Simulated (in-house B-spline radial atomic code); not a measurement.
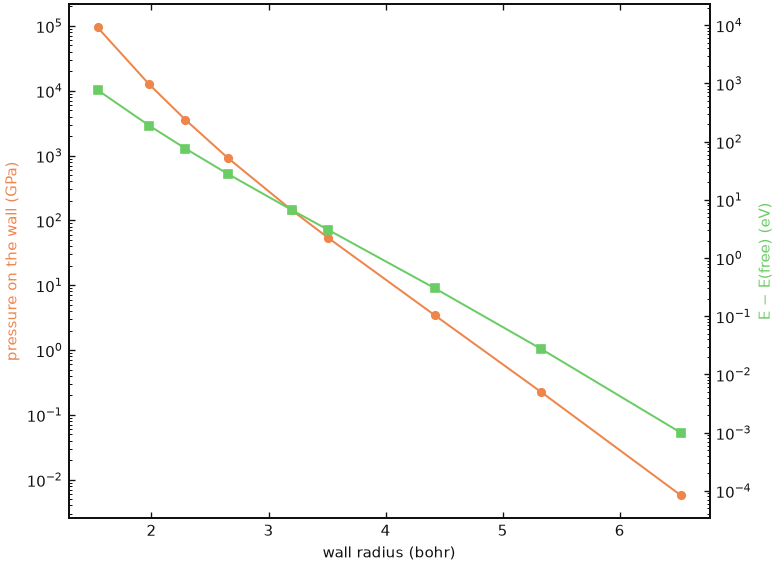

Os³⁺ (Z = 76, 73 electrons) in the configuration [Xe] 4f14 5d5 (high spin). It is put inside a hard spherical wall of varying radius. Computed with an in-house B-spline radial code: non-relativistic PBE0, spin-polarised, spherical fractional occupations, point nucleus, hard spherical wall, basis-set limit. The plot shows the pressure on the wall (left axis) and the energy above the free species (right axis).

> How do pressure and energy grow as the wall closes in?

The pressure grows from 0.0058 GPa at 6.52 bohr through 140 GPa at 3.2 bohr to 94000 GPa at 1.54 bohr, and the energy above the free species from 0.00100 eV through 6.68 eV to 769.5 eV. The pressure is −dE/dV with V = 4πR³/3.

Run times: 11 timed runs behind this needed 0.13 to 0.2 s of wall time each (median 0.15 s), on one thread (processor not recorded).
